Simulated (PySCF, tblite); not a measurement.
# Ge₂H₁₂OSi₃: geometry, infrared bands and NMR shifts

What infrared bands and NMR shifts should Ge₂H₁₂OSi₃ (`[SiH3][SiH2][SiH2][GeH2][O][GeH3]`) show?

Computed with tblite 0.8.0 and PySCF 2.14.0, with density-fitted response routines of our own, on a single molecule in the gas phase. Atoms are numbered from 0 throughout.

### 1 The molecule as given

18 atoms, charge 0, multiplicity 1; geometry from: force field or distance geometry start.

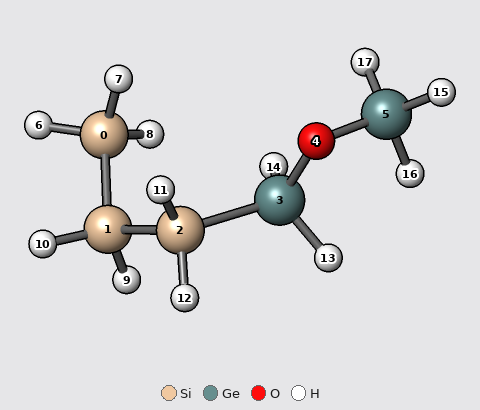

As it starts; silicon light orange, germanium teal, oxygen red, hydrogen white, atoms numbered; sticks join atoms by distance.

### 2 Relaxing the molecule with GFN2-xTB

Job settings and geometry (Å):

```
{"job": {"kind": "relax", "xc": "GFN2-xTB", "basis": "xTB"}, "charge": 0, "multiplicity": 1}
Si    -2.670100     1.185500     0.253600
Si    -2.491400    -0.928600    -0.397600
Si    -0.492900    -1.815900     0.098300
Ge     1.146700    -0.468900    -0.809100
O      2.440200    -0.188000     0.424800
Ge     3.494700     1.055600    -0.344600
H     -4.095000     1.493200     0.531900
H     -1.904100     1.512700     1.455400
H     -2.237500     2.088500    -0.818600
H     -2.656000    -0.994900    -1.854400
H     -3.556000    -1.724800     0.259500
H     -0.305200    -2.022800     1.543100
H     -0.438300    -3.131600    -0.561900
H      1.869800    -1.150300    -2.016200
H      0.609800     0.942100    -1.197800
H      4.956600     0.942300     0.133500
H      3.448900     0.774300    -1.868100
H      2.871100     2.438000    -0.108100
```

Run with:

```
> OMP_NUM_THREADS=1 python probes_run.py task.json out
```

This one command runs all jobs of the session in turn.

What it wrote:

```text
step      E/eV     max force
  0    -522.90623    1.676
  1    -523.00513    0.895
  2    -523.09421    0.503
  3    -523.13869    0.545
  4    -523.18888    0.515
  5    -523.22171    0.502
  6    -523.25610    0.479
  7    -523.28142    0.410
  8    -523.30865    0.426
  9    -523.32850    0.239
 10    -523.33843    0.262
 11    -523.34655    0.258
 12    -523.35873    0.319
 13    -523.37241    0.335
 14    -523.38347    0.301
 15    -523.38957    0.238
 16    -523.39382    0.174
 17    -523.39877    0.237
 18    -523.40614    0.309
 19    -523.41594    0.292
 20    -523.42570    0.251
 21    -523.43248    0.186
 22    -523.43783    0.180
 23    -523.44489    0.285
 24    -523.45440    0.330
 25    -523.46480    0.303
 26    -523.47341    0.232
 27    -523.47877    0.174
 28    -523.48229    0.132
 29    -523.48590    0.166
 30    -523.48950    0.139
 31    -523.49321    0.169
 32    -523.49735    0.193
 33    -523.50211    0.232
 34    -523.50715    0.254
 35    -523.51184    0.220
 36    -523.51566    0.182
 37    -523.51933    0.162
 38    -523.52312    0.130
 39    -523.52496    0.080
 40    -523.52653    0.091
 41    -523.52829    0.103
 42    -523.53144    0.154
 43    -523.53602    0.174
 44    -523.54105    0.167
 45    -523.54474    0.139
 46    -523.54720    0.109
 47    -523.54966    0.125
 48    -523.55313    0.167
 49    -523.55754    0.185
 50    -523.56128    0.146
 51    -523.56320    0.158
 52    -523.56488    0.120
 53    -523.56595    0.077
 54    -523.56704    0.069
 55    -523.56774    0.097
 56    -523.56866    0.106
 57    -523.56948    0.086
 58    -523.57029    0.065
 59    -523.57090    0.051
 60    -523.57138    0.048
 61    -523.57186    0.054
 62    -523.57248    0.060
 63    -523.57320    0.057
 64    -523.57377    0.042
 65    -523.57408    0.032
 66    -523.57428    0.037
 67    -523.57455    0.051
 68    -523.57500    0.066
 69    -523.57569    0.072
 70    -523.57646    0.061
 71    -523.57701    0.043
 72    -523.57730    0.033
 73    -523.57750    0.030
 74    -523.57777    0.043
 75    -523.57819    0.064
 76    -523.57877    0.076
 77    -523.57940    0.065
 78    -523.57989    0.048
 79    -523.58020    0.044
 80    -523.58044    0.046
 81    -523.58077    0.047
 82    -523.58131    0.066
 83    -523.58212    0.088
 84    -523.58298    0.082
 85    -523.58353    0.051
 86    -523.58379    0.044
 87    -523.58398    0.048
 88    -523.58426    0.053
 89    -523.58471    0.057
 90    -523.58541    0.070
 91    -523.58623    0.075
 92    -523.58687    0.052
 93    -523.58718    0.035
 94    -523.58736    0.030
 95    -523.58751    0.029
 96    -523.58789    0.057
 97    -523.58825    0.067
 98    -523.58868    0.051
 99    -523.58890    0.032
100    -523.58903    0.030
101    -523.58915    0.027
102    -523.58936    0.043
103    -523.58969    0.054
104    -523.59019    0.055
105    -523.59083    0.054
106    -523.59148    0.054
107    -523.59210    0.099
108    -523.59288    0.074
109    -523.59376    0.070
110    -523.59451    0.054
111    -523.59505    0.040
112    -523.59580    0.052
113    -523.59656    0.072
114    -523.59847    0.101
115    -523.60057    0.122
116    -523.59523    0.296
117    -523.60473    0.094
118    -523.60653    0.079
119    -523.60912    0.109
120    -523.61073    0.083
121    -523.61242    0.074
122    -523.61860    0.130
123    -523.62167    0.113
124    -523.62594    0.216
125    -523.62886    0.244
126    -523.63200    0.115
127    -523.63340    0.082
128    -523.63544    0.069
129    -523.63652    0.078
130    -523.63812    0.091
131    -523.63931    0.069
132    -523.64028    0.069
133    -523.64107    0.054
134    -523.64165    0.045
135    -523.64215    0.055
136    -523.64263    0.066
137    -523.64317    0.065
138    -523.64366    0.063
139    -523.64405    0.055
140    -523.64437    0.044
141    -523.64467    0.039
142    -523.64500    0.050
143    -523.64539    0.072
144    -523.64585    0.081
145    -523.64637    0.072
146    -523.64695    0.062
147    -523.64752    0.049
148    -523.64809    0.053
149    -523.64868    0.075
150    -523.64927    0.074
151    -523.64984    0.054
152    -523.65038    0.050
153    -523.65093    0.042
154    -523.65155    0.070
155    -523.65228    0.086
156    -523.65304    0.077
157    -523.65385    0.075
158    -523.65474    0.061
159    -523.65522    0.055
160    -523.65571    0.055
161    -523.65616    0.047
162    -523.65666    0.059
163    -523.65731    0.073
164    -523.65815    0.070
165    -523.65917    0.061
166    -523.66025    0.071
167    -523.66130    0.064
168    -523.66229    0.063
169    -523.66305    0.094
170    -523.66335    0.105
171    -523.66478    0.080
172    -523.66587    0.061
173    -523.66775    0.107
174    -523.66938    0.102
175    -523.67125    0.099
176    -523.67563    0.119
177    -523.67981    0.139
178    -523.68414    0.202
179    -523.68458    0.242
180    -523.69105    0.142
181    -523.69377    0.129
182    -523.69684    0.090
183    -523.69885    0.123
184    -523.70092    0.106
185    -523.70332    0.087
186    -523.70522    0.098
187    -523.70646    0.082
188    -523.70755    0.082
189    -523.70841    0.072
190    -523.70910    0.062
191    -523.70953    0.050
192    -523.70979    0.041
193    -523.70998    0.039
194    -523.71018    0.030
195    -523.71039    0.034
196    -523.71059    0.042
197    -523.71078    0.030
198    -523.71097    0.034
199    -523.71115    0.031
200    -523.71132    0.030
201    -523.71151    0.030
202    -523.71177    0.035
203    -523.71215    0.056
204    -523.71271    0.066
205    -523.71338    0.054
206    -523.71405    0.052
207    -523.71460    0.062
208    -523.71498    0.060
209    -523.71533    0.056
210    -523.71568    0.043
211    -523.71618    0.043
212    -523.71646    0.065
213    -523.71697    0.074
214    -523.71733    0.051
215    -523.71763    0.035
216    -523.71789    0.046
217    -523.71820    0.063
218    -523.71851    0.062
219    -523.71873    0.037
220    -523.71886    0.026
221    -523.71897    0.027
222    -523.71911    0.030
223    -523.71930    0.037
224    -523.71954    0.041
225    -523.71978    0.040
226    -523.71998    0.030
227    -523.72012    0.025
228    -523.72021    0.021
229    -523.72030    0.029
230    -523.72039    0.026
231    -523.72049    0.023
232    -523.72059    0.025
233    -523.72066    0.025
234    -523.72072    0.019
235    -523.72077    0.014
236    -523.72083    0.016
237    -523.72090    0.018
238    -523.72097    0.026
239    -523.72103    0.028
240    -523.72111    0.026
241    -523.72121    0.025
242    -523.72134    0.029
243    -523.72150    0.033
244    -523.72166    0.035
245    -523.72182    0.034
246    -523.72201    0.030
247    -523.72223    0.039
248    -523.72247    0.040
249    -523.72268    0.033
250    -523.72281    0.045
251    -523.72294    0.033
252    -523.72307    0.027
253    -523.72332    0.028
254    -523.72346    0.023
255    -523.72358    0.020
256    -523.72366    0.020
257    -523.72374    0.019
258    -523.72383    0.022
259    -523.72391    0.021
260    -523.72395    0.021
261    -523.72400    0.017
262    -523.72403    0.013
263    -523.72407    0.014
264    -523.72410    0.012
265    -523.72412    0.011
266    -523.72414    0.011
267    -523.72415    0.010
```

Relaxation path: (not every step is listed)

| step | energy from step 0 (eV) | largest force (eV/Å) |
| --- | --- | --- |
| 0 | 0.0000 | 1.6759 |
| 1 | -0.0989 | 0.8946 |
| 2 | -0.1880 | 0.5026 |
| 3 | -0.2325 | 0.5447 |
| 4 | -0.2826 | 0.5148 |
| 5 | -0.3155 | 0.5015 |
| 6 | -0.3499 | 0.4795 |
| 7 | -0.3752 | 0.4096 |
| 8 | -0.4024 | 0.4260 |
| 33 | -0.5959 | 0.2320 |
| 58 | -0.6641 | 0.0652 |
| 83 | -0.6759 | 0.0879 |
| 108 | -0.6866 | 0.0740 |
| 133 | -0.7348 | 0.0541 |
| 158 | -0.7485 | 0.0612 |
| 183 | -0.7926 | 0.1228 |
| 208 | -0.8087 | 0.0602 |
| 233 | -0.8144 | 0.0246 |
| 258 | -0.8176 | 0.0220 |
| 262 | -0.8178 | 0.0127 |
| 263 | -0.8178 | 0.0140 |
| 264 | -0.8179 | 0.0122 |
| 265 | -0.8179 | 0.0108 |
| 266 | -0.8179 | 0.0110 |
| 267 | -0.8179 | 0.0096 |

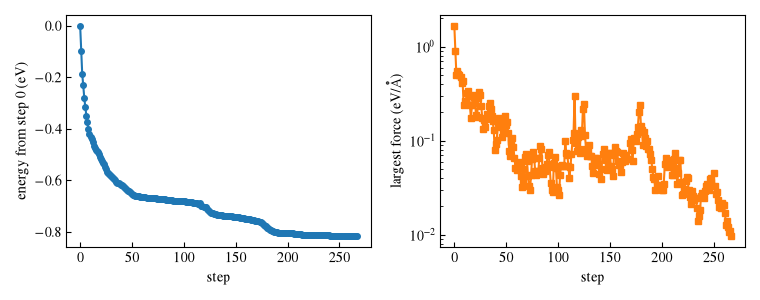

Energy and force, step by step.

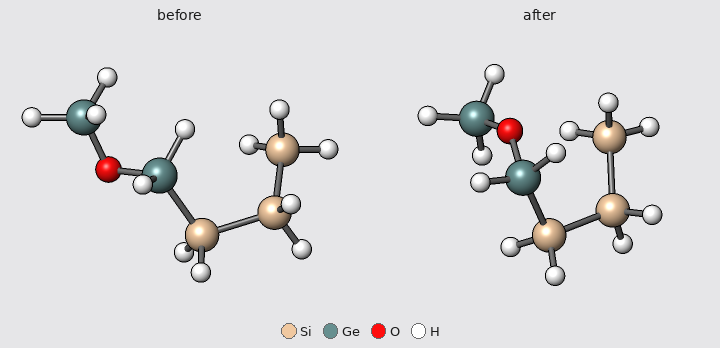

The geometry before (left) and after (right).

Close pairs (by a distance rule), those that changed most:

| bond | before (Å) | after (Å) | change (Å) |
| --- | --- | --- | --- |
| Si0–Si1 | 2.219 | 2.328 | +0.108 |
| Si1–Si2 | 2.242 | 2.333 | +0.091 |
| O4–Ge5 | 1.803 | 1.719 | -0.084 |
| Ge5–H16 | 1.550 | 1.503 | -0.047 |
| Si2–Ge3 | 2.308 | 2.351 | +0.044 |
| Ge5–H17 | 1.535 | 1.496 | -0.039 |
| Ge5–H15 | 1.542 | 1.510 | -0.033 |
| Ge3–H14 | 1.559 | 1.527 | -0.032 |

The next job starts from the end point, and lists it.

### 3 Vibrational analysis with GFN2-xTB

Job settings and geometry (Å):

```
{"job": {"kind": "ir", "xc": "GFN2-xTB", "basis": "xTB"}, "charge": 0, "multiplicity": 1}
Si    -1.851495     1.434276     0.433844
Si    -2.104549    -0.853851     0.090652
Si    -0.171494    -2.054536    -0.424899
Ge     1.112412    -0.872259    -2.000682
O      1.485324     0.693239    -1.210052
Ge     2.223802     1.298467     0.219347
H     -3.102826     2.053295     0.884499
H     -0.849380     1.712365     1.471217
H     -1.460584     2.127899    -0.792385
H     -3.074503    -1.103070    -0.994174
H     -2.742955    -1.499267     1.253700
H      0.706919    -2.268413     0.738966
H     -0.357534    -3.401103    -0.983712
H      2.477544    -1.355633    -2.500824
H      0.465538    -0.317649    -3.267552
H      1.699561     0.545063     1.417835
H      3.714258     1.128666     0.131685
H      1.821203     2.738827     0.256119
```

What it wrote:

```text
mode    cm-1     km/mol
  1     -11.3      0.04
  2      30.0      0.33
  3      49.1      1.79
  4      63.1      1.09
  5      65.2      1.57
  6      89.8      0.52
  7     108.6      2.64
  8     125.0      0.94
  9     146.1      6.01
 10     285.5     19.60
 11     301.3     23.28
 12     319.1     21.05
 13     333.2      5.98
 14     355.6     16.54
 15     395.0     30.07
 16     433.7      4.37
 17     449.7      7.13
 18     483.4      6.11
 19     532.6    386.71
 20     548.2     54.44
 21     563.1      1.96
 22     585.8    253.24
 23     590.0    106.94
 24     622.4     56.50
 25     635.4    897.73
 26     650.9    242.98
 27     726.6    113.38
 28     769.8    590.48
 29     792.5    244.06
 30     797.2    164.75
 31     802.9     74.60
 32     809.6    123.92
 33     819.6     74.25
 34     829.4    240.57
 35     834.7    314.80
 36     856.1    231.62
 37    1725.1    577.31
 38    1821.1    560.75
 39    1883.5    183.47
 40    1964.7    619.99
 41    2024.3    439.42
 42    2125.1     79.41
 43    2137.2    219.72
 44    2152.1    384.28
 45    2183.9    242.86
 46    2198.6    448.57
 47    2225.6    308.75
 48    2266.1    256.66
```

The strongest bands and the atoms that carry them (share of the mass-weighted mode):

| cm⁻¹ | km/mol | atoms |
| --- | --- | --- |
| 533 | 386.7 | H11 27 %, H9 18 % |
| 635 | 897.7 | H9 24 %, H10 19 %, O4 16 % |
| 770 | 590.5 | H7 32 %, H8 31 %, H6 15 % |
| 1725 | 577.3 | H13 76 %, H14 23 % |
| 1821 | 560.8 | H14 75 %, H13 23 % |
| 1965 | 620.0 | H16 72 %, H15 21 % |
| 2024 | 439.4 | H17 85 %, H16 10 % |
| 2199 | 448.6 | H7 92 % |

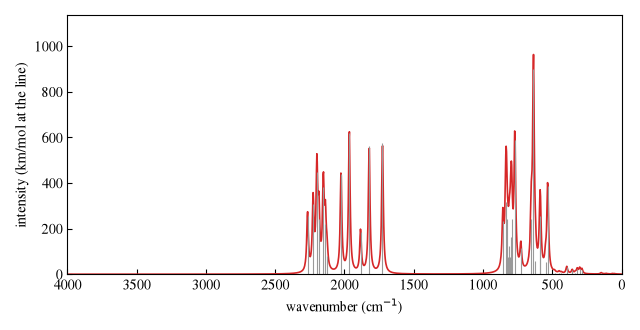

The infrared spectrum from these modes, unscaled. Lines are broadened to a width of 14 cm⁻¹ (Lorentzian).

### 4 NMR shieldings: PBE0/pcSseg-1

Same as in step 3 but for these lines:

```diff
@@ -1,2 +1,2 @@
-{"job": {"kind": "ir", "xc": "GFN2-xTB", "basis": "xTB"}, "charge": 0, "multiplicity": 1}
+{"job": {"kind": "nmr", "xc": "PBE0", "basis": "pcSseg-1"}, "charge": 0, "multiplicity": 1}
 Si    -1.851495     1.434276     0.433844
```

Level: GIAO PBE0/pcSseg-1 NMR shielding, non-relativistic, gas phase.

What it wrote:

```text
coarse grid: 68912 points
cycle   1  E = -5103.2730439608  dE = -1.184e+00  |g| = 1.454e+00  |ddm| = 3.976e+00
cycle   2  E = -5102.6494604955  dE =  6.236e-01  |g| = 2.223e+00  |ddm| = 2.486e+00
cycle   3  E = -5103.4252583924  dE = -7.758e-01  |g| = 5.414e-01  |ddm| = 2.196e+00
cycle   4  E = -5103.4774986138  dE = -5.224e-02  |g| = 9.458e-02  |ddm| = 4.190e-01
cycle   5  E = -5103.4782642157  dE = -7.656e-04  |g| = 1.300e-02  |ddm| = 6.502e-02
cycle   6  E = -5103.4782873689  dE = -2.315e-05  |g| = 4.965e-03  |ddm| = 1.697e-02
cycle   7  E = -5103.4782918906  dE = -4.522e-06  |g| = 1.121e-03  |ddm| = 5.431e-03
final grid: 137528 points
cycle   8  E = -5103.4782619255  dE = -2.962e-08  |g| = 1.324e-03  |ddm| = 2.569e-03
cycle   9  E = -5103.4782617232  dE =  2.023e-07  |g| = 1.769e-03  |ddm| = 1.730e-03
cycle  10  E = -5103.4782620794  dE = -3.563e-07  |g| = 3.002e-04  |ddm| = 1.179e-03
cycle  11  E = -5103.4782620951  dE = -1.568e-08  |g| = 1.798e-05  |ddm| = 2.100e-04
cycle  12  E = -5103.4782620952  dE = -6.821e-11  |g| = 3.100e-06  |ddm| = 2.402e-05
converged SCF energy = -5103.4782620952

GIAO shielding tensors (ppm)
atom      isotropic    diamagn.    paramagn.     s11        s22        s33       span
  0 Si     460.823     881.071    -420.248    450.616    459.652    472.201     21.585
  1 Si     477.640     880.908    -403.267    473.004    475.619    484.299     11.296
  2 Si     471.353     881.274    -409.921    448.573    467.778    497.709     49.135
  3 Ge    1364.291    2757.626   -1393.336   1181.324   1289.188   1622.360    441.036
  4 O      368.313     410.525     -42.212    240.581    431.247    433.111    192.530
  5 Ge    1403.930    2757.962   -1354.032   1269.101   1308.040   1634.649    365.549
  6 H       27.999      29.064      -1.065     24.064     25.256     34.677     10.613
  7 H       27.953      31.184      -3.231     23.853     27.784     32.223      8.370
  8 H       27.914      30.860      -2.946     24.244     27.539     31.958      7.714
  9 H       28.129      29.150      -1.021     24.333     25.545     34.509     10.176
 10 H       28.027      29.015      -0.988     23.874     25.421     34.785     10.910
 11 H       27.847      29.828      -1.981     24.268     26.116     33.157      8.889
 12 H       28.165      28.827      -0.662     23.754     25.481     35.259     11.505
 13 H       25.745      28.574      -2.828     18.684     21.810     36.742     18.057
 14 H       25.958      29.492      -3.534     19.675     21.795     36.404     16.729
 15 H       26.767      31.365      -4.598     20.000     24.702     35.598     15.599
 16 H       26.808      29.053      -2.245     19.672     22.085     38.667     18.994
 17 H       26.849      29.978      -3.130     20.093     22.715     37.738     17.646
```

Wall time 92 s (1 thread of Arm Neoverse N1, shared host); peak memory 1.1 GiB.

The references, computed at this level on geometries of the same kind, shield at (ppm): ¹H TMS 31.72, ²⁹Si TMS 349.2, ¹⁷O H2O 336.1, ⁷³Ge GeMe4 1331. Their shielding less the atom's gives the shift. The references are single molecules in the gas phase, so shifts against H2O, NH3, PH3, H3PO4 or CFCl3 are not on the usual liquid scales and can be off by tens of ppm. Atoms listed in one row are averaged.

| atoms | environment | σ (ppm) | δ (ppm) |
| --- | --- | --- | --- |
| H13, H14 | hydrogen on a germanium bonded to O, Si | 25.85 | 5.87 |
| H15, H16, H17 | hydrogen on a germanium bonded to O | 26.81 | 4.91 |
| H6, H7, H8 | hydrogen on a silicon bonded to Si | 27.96 | 3.76 |
| H11, H12 | hydrogen on a silicon bonded to Ge, Si | 28.01 | 3.71 |
| H9, H10 | hydrogen on a silicon bonded to 2 Si | 28.08 | 3.64 |
| Si0 | silicon bonded to Si, 3 H | 460.8 | -111.7 |
| Si2 | silicon bonded to Ge, Si, 2 H | 471.4 | -122.2 |
| Si1 | silicon bonded to 2 Si, 2 H | 477.6 | -128.5 |
| Ge3 | germanium bonded to O, Si, 2 H | 1364 | -33 |
| Ge5 | germanium bonded to O, 3 H | 1404 | -73 |
| O4 | oxygen bonded to 2 Ge | 368.3 | -32.2 |

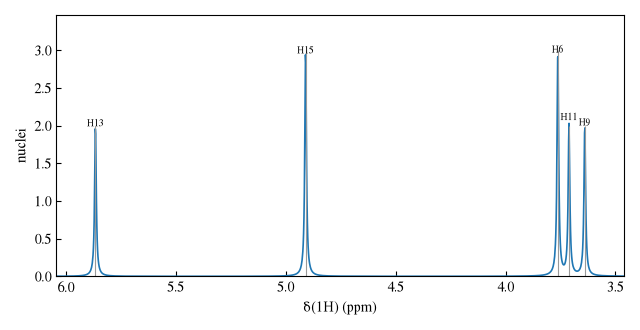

¹H lines at the computed shifts, without couplings. Lines are broadened to a width of 0.01 ppm (Lorentzian).

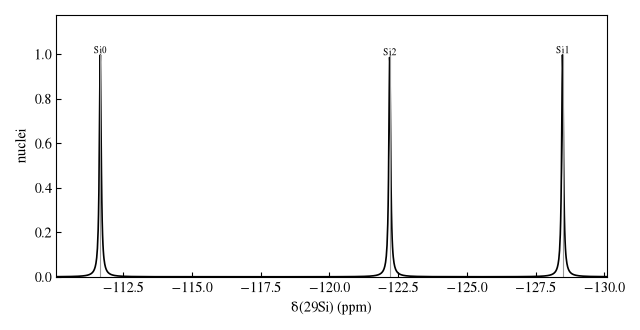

²⁹Si lines at the computed shifts, without couplings. Lines are broadened to a width of 0.08 ppm (Lorentzian).

The run also stored atomic charges by several schemes (e):

| atoms | Mulliken | IAO | Hirshfeld | ESP fit |
| --- | --- | --- | --- | --- |
| Si0 | 0.20 | 0.31 | 0.22 | 0.23 |
| Si1 | 0.00 | 0.15 | 0.16 | 0.12 |
| Si2 | 0.15 | 0.15 | 0.15 | 0.10 |
| Ge3 | 0.36 | 0.59 | 0.31 | 0.31 |
| O4 | -0.93 | -0.84 | -0.35 | -0.42 |
| Ge5 | 0.55 | 0.74 | 0.37 | 0.41 |

Hirshfeld charges:

Si0 0.22; Si1 0.16; Si2 0.15; Ge3 0.31; O4 -0.35; Ge5 0.37; H6 -0.07; H7 -0.07; H8 -0.07; H9 -0.07; H10 -0.07; H11 -0.07; H12 -0.07; H13 -0.07; H14 -0.07; H15 -0.08; H16 -0.07; H17 -0.07

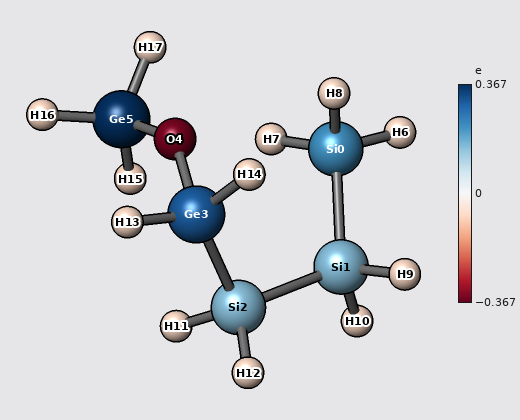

Hirshfeld charges, as colours on the atoms.

Mayer bond orders: Si0–Si1 0.90, Si1–Si2 0.88, Si2–Ge3 0.88, Ge3–O4 0.74, O4–Ge5 0.82.

### 5 Results

| quantity | value |
| --- | --- |
| strongest single infrared mode (GFN2-xTB) | 635 cm⁻¹, 898 km/mol |
| zero-point energy (GFN2-xTB) | 59.3 kcal/mol |
| ¹H shifts against TMS (PBE0/pcSseg-1, means over atoms taken as alike) | 5.87, 4.91, 3.76, 3.71, 3.64 ppm |
| ²⁹Si shifts against TMS (PBE0/pcSseg-1) | -111.7, -122.2, -128.5 ppm |
| ⁷³Ge shifts against GeMe4 (PBE0/pcSseg-1) | -33, -73 ppm |
| ¹⁷O shifts against H2O (PBE0/pcSseg-1) | -32.2 ppm |

In words: The optimisation took 267 steps and gained 0.818 eV; among the close pairs (by a distance rule), Si0–Si1 changed most, from 2.219 to 2.328 Å. The lowest mode is slightly imaginary (11i cm⁻¹), a soft motion within the noise of the Hessian, so the minimum is not strictly shown. The strongest single mode, at 635 cm⁻¹, has its largest shares on H9, H10 and O4 (the list is cut at 3 atoms). Unscaled tight-binding wavenumbers are off by several per cent, some by more. Its intensities can rank the bands wrongly. At PBE0/pcSseg-1: The widest tensor belongs to Ge3: span 441 ppm, with a paramagnetic part of -1393 ppm. Spin-orbit coupling is left out, which matters for shieldings and couplings at and beside the heavy atoms.
